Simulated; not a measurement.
# What other settings do to the phonons of NiS2 monolayer (2H)

Wanted: the effect of changed and faulty phonon settings on NiS2 monolayer (2H).

Main program and level: unnamed code; DFT LDA, scalar-relativistic, plane waves, PAW.

## 1. Set-up

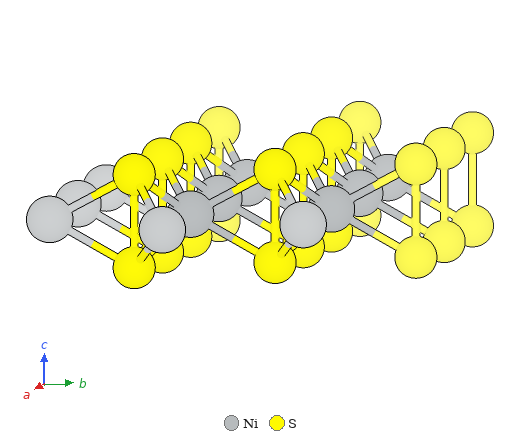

The cell as given, slightly off an axis (nickel light grey, sulfur yellow). 3×2×1 cells are drawn. Some periodic images of atoms are drawn too.

The cell holds 3 atoms: 1 Ni and 2 S. Its edges and angles: a = 3.405 Å, b = 3.405 Å, c = 30.000 Å, α = 90.0°, β = 90.0°, γ = 120.0°. Vacuum lies along c.

Coordinates:

```cif
data_structure
_symmetry_space_group_name_H-M 'P 1'
_symmetry_Int_Tables_number 1
_cell_length_a 3.4051
_cell_length_b 3.4051
_cell_length_c 30.0000
_cell_angle_alpha 90.000
_cell_angle_beta 90.000
_cell_angle_gamma 120.000
_cell_volume 301.24
loop_
_atom_site_label
_atom_site_type_symbol
_atom_site_fract_x
_atom_site_fract_y
_atom_site_fract_z
_atom_site_occupancy
Ni1 Ni 0.33333 0.66667 0.33333 1
S2 S 0.66667 0.33333 0.36897 1
S3 S 0.66667 0.33333 0.29770 1
```

## 2. Linear response at the zone centre

The cell comes from relaxations at this level that are not shown. The zone centre comes first: it holds the modes that light can see, as far as symmetry allows. No field response is asked, since the mesh shows no gap.

input.yaml reads:

```yaml
crystal:
  lattice:
    - [3.4050762795, 0.0, 0.0]
    - [-1.7025381397, 2.9488825598, 0.0]
    - [0.0, 0.0, 30.0]
  atoms:
    - { symbol: Ni, position: [0.3333333333, 0.6666666667, 0.3333333333] }
    - { symbol: S, position: [0.6666666667, 0.3333333333, 0.3689680748] }
    - { symbol: S, position: [0.6666666667, 0.3333333333, 0.2976985918] }
  periodic: [true, true, false]
kpoints:
  mp_grid: { grid: [18, 18, 1] }
hamiltonian:
  xc: lda
scf:
  occupations: { method: methfessel_paxton, width: 0.15 }
output:
  eigenvalues: true
phonons:
  method: dfpt
```

The run is started by

```
$ dft run input.yaml --threads 8 --pin off --max-ram 14336MiB --backend cpu --events-out ev --progress --plain --runs-dir out
```

Numbers of over 12 decimals in the logs are rounded to 6 here.

The program printed:

```text
Engine: dft, aarch64-unknown-linux-gnu
Pseudopotentials: kind: paw
Pseudopotential: Ni, paw, valence charge 18, recommended cutoff 420 eV (normal), Ni.paw
Pseudopotential: S, paw, valence charge 6, recommended cutoff 420 eV (normal), S.paw
Functional definition: SPW92
  exchange = slater_x
  correlation = pw_c
Crystal: 3 atoms, lattice volume = 301.235 Å³
Basis set: ecut = 420 eV, 5909 PW (Γ), exchange–correlation on 48×48×432 points (8 copies of the dense FFT grid, shifted against one another)
Bands: 19, of which v1, the nominal top of the filled ones, is band 15 counted from 1 (14 counted from 0)
Symmetry: 12 space group operations
k-points: 91 of 324 (irreducible under 2 space group operations, time reversal used)
Non-local potential: Ni, projectors of the file, l = 0: 3, l = 1: 2, l = 2: 3, l = 3: 1
Non-local potential: S, projectors of the file, l = 0: 2, l = 1: 2, l = 2: 2
PAW form: soft (Blöchl's): semilocal exchange-correlation on the pseudo side does not see the compensation charge
PAW frozen core: Ni, regenerated for the run's functional, and the local potential with it (the file was generated under x = pbe(κ = 0.804, μ = 0.219515), c = pbe(β = 0.066725))
PAW frozen core: S, regenerated for the run's functional, and the local potential with it (the file was generated under x = pbe(κ = 0.804, μ = 0.219515), c = pbe(β = 0.066725))
PAW one-centre angular grid: Ni, 590 points (default); XC on 64 Gauss nodes
PAW one-centre angular grid: S, 110 points (default); XC on 64 Gauss nodes
Initial density: superposition of atomic densities (neutral atoms: chi_scale 0, normalization atom), corrected by the library's trained network
Initial wavefunctions: pseudopotential atomic-orbital guess
Functional: x = slater, c = lda
SCF iter   1: F=—  HF=-7512.714752 eV  |F-HF|=—  |Δ(HF+E_count)|=         —  Δρ=9.28e-3  dr2=3.21e-1  ethr=1.77e-3  ⟨swp⟩=12.4  Hψ=14514  notcnv=0
preconditioner: auto → LDOS  [metal: Δε(μ)=0.033 eV  Ē_g=8.666 eV  σ=0.150 eV  W_gap=0.18  n_scr=16 (ndim 8)  ℏωp=10.0 eV  f_vac=0.805  D(μ)=1.60/eV (n_scr^D=8)  β→1.0]
SCF iter   2: F=—  HF=-7512.668466 eV  |F-HF|=—  |Δ(HF+E_count)|=   4.63e-2  S|Δr|=    0.00e0  Δρ=3.36e-3  dr2=2.64e-2  ethr=1.07e-3  ⟨swp⟩=2.1  Hψ=2745  notcnv=0
SCF iter   3: F=—  HF=-7512.677689 eV  |F-HF|=—  |Δ(HF+E_count)|=   9.22e-3  S|Δr|=    0.00e0  Δρ=2.94e-3  dr2=1.74e-2  ethr=8.80e-5  ⟨swp⟩=3.7  Hψ=4068  notcnv=0
SCF iter   4: F=—  HF=-7512.676072 eV  |F-HF|=—  |Δ(HF+E_count)|=   1.62e-3  S|Δr|=    0.00e0  Δρ=9.00e-4  dr2=1.96e-3  ethr=5.80e-5  ⟨swp⟩=2.1  Hψ=2162  notcnv=0
SCF iter   5: F=—  HF=-7512.676139 eV  |F-HF|=—  |Δ(HF+E_count)|=   6.72e-5  S|Δr|=    0.00e0  Δρ=2.20e-4  dr2=1.51e-4  ethr=6.52e-6  ⟨swp⟩=2.6  Hψ=3004  notcnv=0
SCF iter   6: F=—  HF=-7512.676184 eV  |F-HF|=—  |Δ(HF+E_count)|=   4.41e-5  S|Δr|=    0.00e0  Δρ=8.95e-5  dr2=2.81e-5  ethr=5.04e-7  ⟨swp⟩=2.2  Hψ=2742  notcnv=0
SCF iter   7: F=—  HF=-7512.676182 eV  |F-HF|=—  |Δ(HF+E_count)|=   2.01e-6  S|Δr|=    0.00e0  Δρ=5.68e-5  dr2=5.19e-6  ethr=9.36e-8  ⟨swp⟩=2.6  Hψ=3010  notcnv=0
SCF iter   8: F=—  HF=-7512.676181 eV  |F-HF|=—  |Δ(HF+E_count)|=   3.35e-7  S|Δr|=    0.00e0  Δρ=2.95e-6  dr2=4.76e-8  ethr=1.73e-8  ⟨swp⟩=3.0  Hψ=3335  notcnv=0
SCF iter   9: F=—  HF=-7512.676180 eV  |F-HF|=—  |Δ(HF+E_count)|=   9.75e-7  S|Δr|=    0.00e0  Δρ=5.38e-7  dr2=8.86e-10  ethr=1.59e-10  ⟨swp⟩=3.5  Hψ=4174  notcnv=0
SCF iter  10: F=—  HF=-7512.676180 eV  |F-HF|=—  |Δ(HF+E_count)|=   1.22e-8  S|Δr|=    0.00e0  Δρ=3.31e-7  dr2=2.32e-10  ethr=2.95e-12  ⟨swp⟩=3.1  Hψ=3582  notcnv=0
SCF iter  11: F=-7512.676180 eV  HF=-7512.676180 eV  |F-HF|=7.03e-10  |Δ(HF+E_count)|=   3.50e-9  S|Δr|=    0.00e0  Δρ=3.29e-8  dr2=4.44e-12  ethr=1.00e-12  ⟨swp⟩=10.7  Hψ=13846  notcnv=0
SCF 1 converged in 11 iterations: F = -7512.676180 eV  dr2 = 4.44e-12
  greatest PAW one-centre occupation: 1.002 electrons in one spin orbital (limit 2), on the Ni atom at site 0 (counted from 0), in its partial waves of l = 1
DFPT response loops at Γ: preconditioner auto → none (partly filled bands, converged f_vac=0.804); β = 0.50; Broyden in place of MSR1
SCF converged after 11 iterations
Stability not checked: this state was not tested for a lower state beside it, because cold or Methfessel-Paxton smearing, or corrected tetrahedra, fill the levels in a way that the test cannot read (fill_not_monotonic; see scf.lower_state_search)
Free energy (F): -7512.676180 eV
Harris-Foulkes:  -7512.676180 eV  (|F-HF|=7.03e-10)
Internal energy: -7512.677049 eV  (E = F + TS)
E sigma→0 (E₀):  -7512.676397 eV
Entropy (-TS):   0.000869 eV (0.290 meV/atom)
Fermi energy:    -4.112500 eV
--- Per-component energies (eV) ---
  E_band       = -842.652515
  E_kinetic    = 500.593933
  E_local      = -58013.478019  (includes V_loc(G=0)·N_el)
  E_nonlocal   = 701.275468
  E_hartree    = 28397.291821
  E_xc         = -277.218157
  E_vxc        = -285.184915  (∫ρ·V_xc dr)
  E_paw        = -2702.895860  (= ΣΔE_a)
  E_vpaw       = -540.442833  (= ΣTr[D̂ρ^β])
  E_aug_tail   = 0.000428  (compensation charges beyond the density's cutoff)
  E_ewald      = 23881.012821
  E_core_change = 0.740516  (= ΣΔE_core)
  E_smearing   = 0.000869  (= −TS)
  E_closure    = 0.000000  (closes the sum)
  Σ components = -7512.676180   (vs F -7512.676180, Δ=0.00e0)
--- Band table (eV; the first three rows and the last of 91) ---
  k-point 0: bands = [... 11 lower, -6.0103, -4.2274, -3.9759, -3.9759, -3.7707, -3.7707, -1.6188, -0.5030]
  k-point 1: bands = [... 11 lower, -6.0303, -4.2294, -4.1554, -4.0540, -3.8570, -3.7527, -1.3937, -0.4537]
  k-point 2: bands = [... 11 lower, -6.0951, -4.5446, -4.4135, -4.2662, -3.8853, -3.7028, -0.9020, -0.3062]
  k-point 90: bands = [... 11 lower, -6.9942, -6.6035, -6.3405, -5.5850, -3.9706, -2.2699, 0.7385, 2.2576]
--- Phonons (Γ-DFPT): 4 representative perturbations + reference, on 91 of 324 k-points (Σ response iterations 24) ---
  k mesh reduced under 2 symmetry operations, with k and −k counted as one. Each operation leaves every solved perturbation unchanged. A smaller set is not used because it would not reduce the number of displacements times k-points to solve
  ASR residual: 2.570e-5 → 0.000e0 eV/Å²; symmetrization residual: 9.962e-6 eV/Å²
  ASR residual per site (eV/Å²): 2.57e-5 1.93e-5 1.93e-5
  Γ frequencies (cm⁻¹): 0.00 0.00 0.00 178.48 204.91 204.91 261.30 261.30 390.58
  non-analytic LO–TO correction: not included (Born effective charges unavailable; polar crystals: no LO–TO splitting at Γ)
```

Elapsed: 54 s, on 8 threads of Arm Neoverse V1, shared host; peak memory 2 GiB; 6.6 min of CPU time.

Reading the cycles: dr2 is the Hartree energy of the density residual (eV), the measure of convergence; HF is the Harris–Foulkes estimate of the energy, which meets the free energy F at convergence.

This run has no spin polarisation, although Ni can carry a moment.

Numbers from this step:

```yaml
gap_on_the_k_mesh: 0 eV
sum_rule_residual_before_enforcement: 2.57e-5 eV/Å²
point_group: -6m2
area_per_atom: 3.347 Å²
highest_optical_mode_at_the_zone_centre_no_lo_to_term: 390.6 cm⁻¹
lowest_optical_zone_centre_mode: 178.5 cm⁻¹
```

Patterns of degenerate modes are one choice out of their space. Modes at Γ, with each element's share of the kinetic energy:

```
mode  frequency (cm⁻¹)  symmetry  Ni %  S %
   1               0.0  acoustic    48   52
   2               0.0  acoustic    48   52
   3               0.0  acoustic    48   52
   4             178.5      A2''    52   48
   5             204.9       E''     0  100
   6             204.9       E''     0  100
   7             261.3        E'    52   48
   8             261.3        E'    52   48
   9             390.6       A1'     0  100
```

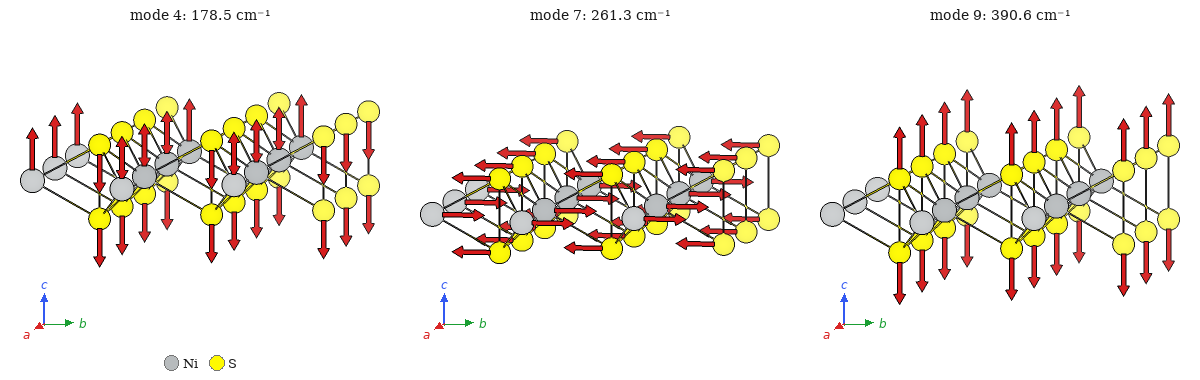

Displacement patterns of modes 4, 7 and 9 at Γ; arrows are exaggerated. 3×2×1 cells are drawn. Some periodic images of atoms are drawn too.

Before it was imposed, the acoustic sum rule was missed by 2.6e-5 eV/Å². Small misses are needed for a sound result but don't prove that mesh and cutoff are converged. The lowest optical mode is real, 178 cm⁻¹.

## 3. The dispersion

Stability and thermal properties need the whole zone. Linear response on a 6×6×1 q mesh gives force constants as far as a supercell of that size would.

Changes to input.yaml since step 2:

```diff
@@ -20 +20,10 @@
   method: dfpt
+  qmesh: [6, 6, 1]
+  temperatures: { t_max: 1000, t_step: 50 }
+  qpath:
+    path:
+      - [0.0, 0.0, 0.0]
+      - [0.5, 0.0, 0.0]
+      - [0.33333333, 0.33333333, 0.0]
+      - [0.0, 0.0, 0.0]
+    npoints: 10
```

The program printed:

```text
[...]
Crystal: 3 atoms, lattice volume = 301.235 Å³
Basis set: ecut = 420 eV, 5909 PW (Γ), exchange–correlation on 48×48×432 points (8 copies of the dense FFT grid, shifted against one another)
Bands: 19, of which v1, the nominal top of the filled ones, is band 15 counted from 1 (14 counted from 0)
Symmetry: 12 space group operations
k-points: 37 of 324 (time reversal used)
[...]
SCF iter   1: F=—  HF=-7512.714741 eV  |F-HF|=—  |Δ(HF+E_count)|=         —  Δρ=9.27e-3  dr2=3.21e-1  ethr=1.77e-3  ⟨swp⟩=12.3  Hψ=5831  notcnv=0
[...]
SCF iter  11: F=-7512.676180 eV  HF=-7512.676180 eV  |F-HF|=1.75e-10  |Δ(HF+E_count)|=   2.68e-9  S|Δr|=    0.00e0  Δρ=2.79e-8  dr2=3.32e-12  ethr=1.00e-12  ⟨swp⟩=11.2  Hψ=5830  notcnv=0
SCF 1 converged in 11 iterations: F = -7512.676180 eV  dr2 = 3.32e-12
[...]
phonons: the bands overlap, so this run is a metal and interpolates without the dipole-dipole term. If the crystal is really an insulator or semiconductor, its LO-TO splitting is missing
NSCF: frozen V_eff on 37 k-points
WARN: eigensolver did not converge (k=0): 1 band(s) unlocked after 2 eigensolves, warm-restarted (20 sweeps on the last) at ethr=1.57e-12 eV (storage-precision floor; scheduled 1.00e-12 eV) (lowest unlocked band 18, counted from 0; max residual 6.14e-5 eV among the unlocked bands, 6.14e-5 eV over every band; other slots of this pass that fall short are told together in one closing line; warning suppressed until the next SCF loop or pass starts)
WARN: eigensolver did not converge in 10 slots of this pass, the one above among them; of largest residual over every band (k=30): 1 band(s) unlocked (lowest unlocked band 18, counted from 0; max residual 2.34e-2 eV among the unlocked bands, 2.34e-2 eV over every band); of lowest unlocked band (k=0): band 18
[...]
DFPT response loops at q = (0, 0, 0) (fractional): preconditioner auto → none (partly filled bands, converged f_vac=0.804); β = 0.50; Broyden in place of MSR1
[...]
SCF converged after 11 iterations
[...]
Free energy (F): -7512.676180 eV
[...]
Internal energy: -7512.677049 eV  (E = F + TS)
E sigma→0 (E₀):  -7512.676397 eV
Entropy (-TS):   0.000869 eV (0.290 meV/atom)
Fermi energy:    -4.112499 eV
[...]
--- Band table (eV; the first three rows and the last of 37) ---
  k-point 0: bands = [... 11 lower, -6.0103, -4.2274, -3.9759, -3.9759, -3.7707, -3.7707, -1.6188, -0.5030]
  k-point 1: bands = [... 11 lower, -6.0303, -4.2294, -4.1554, -4.0540, -3.8570, -3.7527, -1.3937, -0.4537]
  k-point 2: bands = [... 11 lower, -6.0951, -4.5446, -4.4135, -4.2662, -3.8853, -3.7028, -0.9020, -0.3063]
  k-point 36: bands = [... 11 lower, -6.9738, -6.8999, -6.6993, -5.6149, -4.1536, -2.0403, 1.0180, 1.7254]
--- Phonons (Γ-DFPT): 4 representative perturbations + reference (Σ response iterations 19) ---
  ASR residual: 4.779e-5 → 0.000e0 eV/Å²; symmetrization residual: 7.939e-6 eV/Å²
  ASR residual per site (eV/Å²): 7.07e-6 4.78e-5 4.78e-5
  Γ frequencies (cm⁻¹): 0.00 0.00 0.00 178.48 204.91 204.91 261.30 261.30 390.58
--- Phonons (arbitrary-q DFPT): 7 irreducible q on the 6×6×1 mesh ---
  q = [0.0000, 0.0000, 0.0000] (star 1, of the zone-centre solve; hermiticity 1.61e-6, symmetrization 1.64e-10): -0.00 0.00 0.00 178.48 204.91 204.91 261.30 261.30 390.58
  q = [0.0000, 0.1667, 0.0000] (star 6, 6 solved perturbations on 171 of 324 k-point pairs; hermiticity 1.84e-6, symmetrization 1.50e-9): 24.34 50.48 80.70 176.29 197.68 230.08 273.77 275.51 389.54
[...]
q = [0.1667, 0.1667, 0.0000] (star 6, 4 solved perturbations in 990 linear systems a pass and spin channel, the states on 324 of 324 k-point pairs; hermiticity 6.50e-7, symmetrization 1.18e-9): 60.92 93.62 99.04 192.42 215.41 238.34 286.59 297.16 397.23
[...]
sum rule: each row above includes the acoustic sum rule's correction from the zone centre's row sums; it moved no ω² by more than (0.64 cm⁻¹)²
  mesh force constants: q→R imaginary residual 2.12e-18; ASR residual 4.779e-5 → 0.000e0 eV/Å²; symmetrization residual 7.105e-15 eV/Å²
  interpolated dispersion: 31 rows × 9 modes
  density of states and harmonic sums: on the 24×24×1 q-mesh, interpolated from the force constants of a 6×6×1 supercell (no non-analytic term)
  largest difference from the sums on the solved wave vectors: F 2.70e-2 eV, S 3.37e-5 and C_V 6.75e-6 eV/K
  zero-point energy: 0.117012 eV/cell   skipped modes (ω ≤ 0): 3   left out of the sums: 5.79e-4 of the cell's modes: C_V's classical limit lies that fraction below 3 k_B per atom; for a crystal, a wire or a layer, F and S can be off by more, and a phonons.interpolated_qmesh denser along its periods is the remedy for the sampling
```

Wall time 11 min (8 threads); peak memory 4.1 GiB.

This step gave:

```yaml
sum_rule_residual_before_enforcement: 4.78e-5 eV/Å²
lowest_frequency_on_the_path: 0 cm⁻¹
highest_frequency_on_the_path_or_at_a_solved_wavevector: 413.7 cm⁻¹
mean_frequency: 209.9 cm⁻¹
lowest_mode_on_the_q_mesh_acoustic_modes_at_gamma_apart: 24.34 cm⁻¹
zero_point_energy_per_atom: 39 meV
heat_capacity_at_300_k: 22.56 J/(mol atoms K)
vibrational_entropy_at_300_k: 30.26 J/(mol atoms K)
edges_of_the_widest_gap_between_branches_on_path_and_mesh: 305.2, 388.4 cm⁻¹
```

Frequencies (cm⁻¹) solved at each irreducible wavevector; negative means imaginary. Frequencies by wavevector, by row:

```
q in reciprocal lattice units  star  mode 1  mode 2  mode 3  mode 4  mode 5  mode 6  mode 7  mode 8  mode 9
                        0 0 0     1       0       0       0   178.5   204.9   204.9   261.3   261.3   390.6
                   0 0.1667 0     6    24.3    50.5    80.7   176.3   197.7   230.1   273.8   275.5   389.5
                   0 0.3333 0     6    79.3    79.4   113.9   200.2     217   244.5   289.3   304.4     409
                     0 -0.5 0     3    78.8   116.4   117.7   198.7   205.4   267.1   292.9   301.1   413.6
              0.1667 0.1667 0     6    60.9    93.6      99   192.4   215.4   238.3   286.6   297.2   397.2
              0.1667 0.3333 0    12    93.7   104.6   109.8   197.3   210.9   256.1   284.6   299.1   404.2
              0.3333 0.3333 0     2    84.6   106.5   113.9   178.9   228.6   234.2   270.6   298.1   392.9
```

Symmetry leaves 7 wavevectors to solve. The lowest mode among them, the acoustic zeros apart, lies at q = (0, 0.167, 0) and is real, 24.3 cm⁻¹.

## 4. Test: looser force threshold

The change under test: looser force threshold. Small displacements give small forces, which a loose threshold can swamp. Against the base run the input also has finite displacements, to which this key belongs, in place of linear response, in the unit cell and a cap on SCF iterations.

input.yaml, the sections that differ from step 3:

```yaml
scf:
  occupations: { method: methfessel_paxton, width: 0.15 }
  max_iter: 50
phonons:
  method: fd
  supercell: [1, 1, 1]
  dr2_threshold: 0.0001
  amplitude: 0.002
# crystal, kpoints, hamiltonian, output: as in step 3
```

The program printed:

```text
Warning: phonons.dr2_threshold = 1e-4 eV is looser than this run's default, which is 1e-7 eV or tighter. The error in the forces grows as the threshold's square root, so leave the key out unless less accurate forces are enough
[...]
Crystal: 3 atoms, lattice volume = 301.235 Å³
Basis set: ecut = 420 eV, 5909 PW (Γ)
Bands: 19, of which v1, the nominal top of the filled ones, is band 15 counted from 1 (14 counted from 0)
Symmetry: 12 space group operations
k-points: 37 of 324 (time reversal used)
[...]
SCF iter   1: F=—  HF=-7512.714742 eV  |F-HF|=—  |Δ(HF+E_count)|=         —  Δρ=9.27e-3  dr2=3.21e-1  ethr=1.77e-3  ⟨swp⟩=12.3  Hψ=5831  notcnv=0
[...]
SCF iter   6: F=-7512.676165 eV  HF=-7512.676186 eV  |F-HF|=2.10e-5  |Δ(HF+E_count)|=   4.08e-5  S|Δr|=    0.00e0  Δρ=9.71e-5  dr2=3.18e-5  ethr=3.33e-7  ⟨swp⟩=13.9  Hψ=6314  notcnv=0
SCF 1 converged in 6 iterations: F = -7512.676165 eV  dr2 = 3.18e-5
[...]
Symmetry: 1 space group operations
k-points: 164 of 324 (time reversal used)
[...]
iter 1 solved again at ethr=1.56e-7 eV; its pass at ethr=3.10e-3 eV (dr2=4.67e-5 eV) is discarded
[...]
SCF iter   2: F=-7512.676174 eV  HF=-7512.676167 eV  |F-HF|=6.93e-6  |Δ(HF+E_count)|=   6.72e-6  S|Δr|=    0.00e0  Δρ=5.85e-5  dr2=1.01e-5  ethr=1.56e-7  ⟨swp⟩=7.4  Hψ=21923  notcnv=0
SCF 2 converged in 2 iterations: F = -7512.676174 eV  dr2 = 1.01e-5
Symmetry: 2 space group operations
k-points: 91 of 324 (time reversal used)
[...]
SCF iter   2: F=-7512.676176 eV  HF=-7512.676173 eV  |F-HF|=3.68e-6  |Δ(HF+E_count)|=   1.14e-7  S|Δr|=    0.00e0  Δρ=2.88e-5  dr2=2.09e-6  ethr=3.89e-8  ⟨swp⟩=8.0  Hψ=10279  notcnv=0
SCF 3 converged in 2 iterations: F = -7512.676176 eV  dr2 = 2.09e-6
[...]
SCF iter   2: F=-7512.676172 eV  HF=-7512.676148 eV  |F-HF|=2.33e-5  |Δ(HF+E_count)|=   3.05e-5  S|Δr|=    0.00e0  Δρ=5.94e-5  dr2=1.11e-5  ethr=3.33e-7  ⟨swp⟩=9.1  Hψ=12921  notcnv=0
SCF 4 converged in 2 iterations: F = -7512.676172 eV  dr2 = 1.11e-5
WARN: the harmonic batch's force constants are those of the typed 0.002 Å and are not confirmed by those of another step (scf.occupations.method, Limitations): at a shorter step the SCFs' stop would leave too much of the work: a tighter phonons.dr2_threshold lets one be taken
SCF converged after 6 iterations
[...]
Free energy (F): -7512.676165 eV
[...]
Internal energy: -7512.677067 eV  (E = F + TS)
E sigma→0 (E₀):  -7512.676390 eV
Entropy (-TS):   0.000902 eV (0.301 meV/atom)
Fermi energy:    -4.108967 eV
[...]
--- Forces (eV/Å), atoms counted from 1 ---
  atom   1  Ni    -0.00000000    -0.00000000    -0.00000000
  atom   2  S     -0.00000000    -0.00000000     0.00280745
  atom   3  S      0.00000000    -0.00000000    -0.00280745
  max |Σ_I F_I| component: 2.43e-17 eV/Å
--- Band table (eV; the first three rows and the last of 37) ---
  k-point 0: bands = [... 11 lower, -6.0059, -4.2258, -3.9721, -3.9721, -3.7682, -3.7682, -1.6159, -0.5017]
  k-point 1: bands = [... 11 lower, -6.0260, -4.2278, -4.1515, -4.0502, -3.8546, -3.7501, -1.3909, -0.4524]
  k-point 2: bands = [... 11 lower, -6.0908, -4.5405, -4.4113, -4.2624, -3.8833, -3.7002, -0.8992, -0.3049]
  k-point 36: bands = [... 11 lower, -6.9689, -6.8952, -6.6950, -5.6099, -4.1502, -2.0381, 1.0196, 1.7272]
--- Phonons: 3 displaced members + reference (amplitude 0.002 Å, Σ member SCF iterations 6) ---
  symmetry images taken by strict's conditions (phonons.symmetry_images: auto; settled by the asymmetry read); asymmetry of the core-correction force 4.9e-6 eV/Å at the most on a site, 1.0e-5 eV/Å summed over every site of the supercell
  ASR residual: 2.541e0 → 0.000e0 eV/Å²; symmetrization residual: 2.338e-1 eV/Å²
  largest component of a force at the reference: 2.8e-3 eV/Å
  ASR residual per site (eV/Å²): 2.54e0 2.62e-1 2.62e-1
  Γ frequencies (cm⁻¹): 0.00 0.00 0.00 184.73 210.20 210.20 271.92 271.92 406.46
[...]
```

Run time: 16 s. Hardware: 8 threads; peak memory 1.2 GiB.

The run finished. A setting was moved off its sound value on purpose, so it serves as a test and not as the result.

The fault put into the input: a force threshold too loose for the displacement.

(Continued in part 2 of 2.)

[Logs are printed without paths, hosts, clocks, repeated set-up lines and the standing remarks that a program may print on its own settings, such as how far it seeks lower states.]

[Hosts, paths, dates, database ids (printed as entryN), source tags and the programs' standing remarks are cut or masked in the printed files.]
